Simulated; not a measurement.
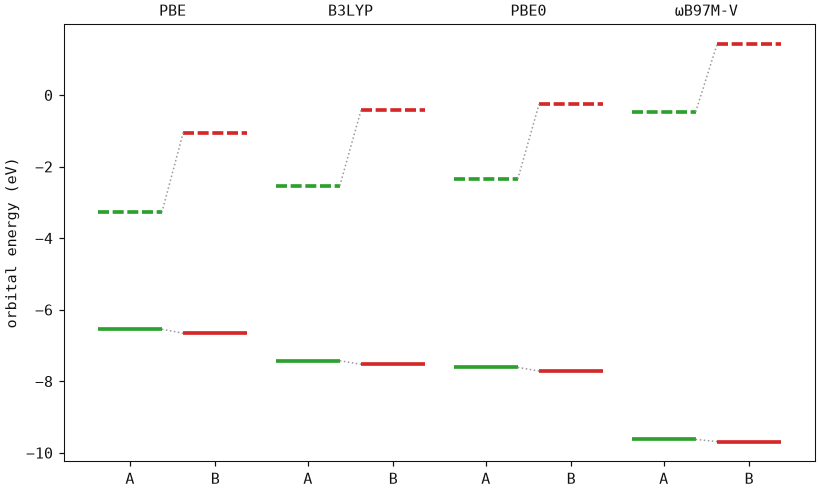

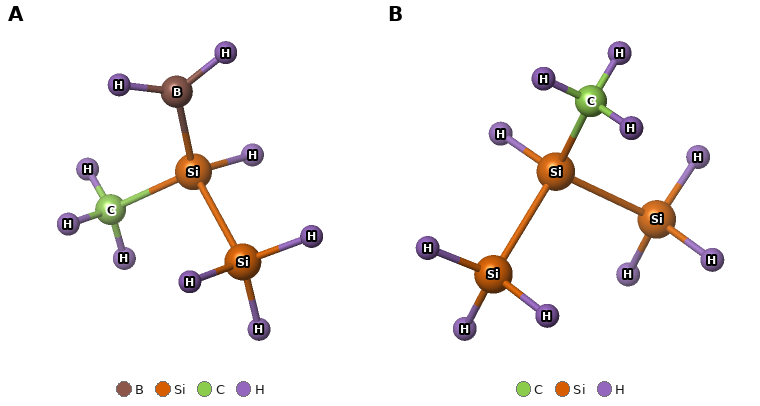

One change: A, CH₉BSi₂ (SMILES B[Si@H](C)[SiH3]), becomes B, CH₁₀Si₃ (SMILES C[SiH]([SiH3])[SiH3]). BH₂ on Si is replaced by SiH₃. HOMO (solid) and LUMO (dashed) computed in def2-TZVPP at PBE0-D4/def2-TZVP geometries, both minima by their frequencies, gas phase. Empty levels above zero depend strongly on the basis.

What does the change do to HOMO and LUMO?

Answer. PBE: the HOMO falls by 0.11 eV, the LUMO rises by 2.23 eV, and the separation goes from 3.27 to 5.61 eV. B3LYP: the HOMO falls by 0.10 eV, the LUMO rises by 2.13 eV, and the separation goes from 4.89 to 7.12 eV. PBE0: the HOMO falls by 0.10 eV, the LUMO rises by 2.10 eV, and the separation goes from 5.26 to 7.47 eV. ωB97M-V: the HOMO falls by 0.06 eV, the LUMO rises by 1.89 eV, and the separation goes from 9.15 to 11.11 eV.

Do the functionals agree on the effect?

Answer. They agree on the direction for both levels; the HOMO shift lies between −0.11 and −0.06 eV and the LUMO shift between 1.89 and 2.23 eV, while the separations themselves differ by up to 5.9 eV between functionals.
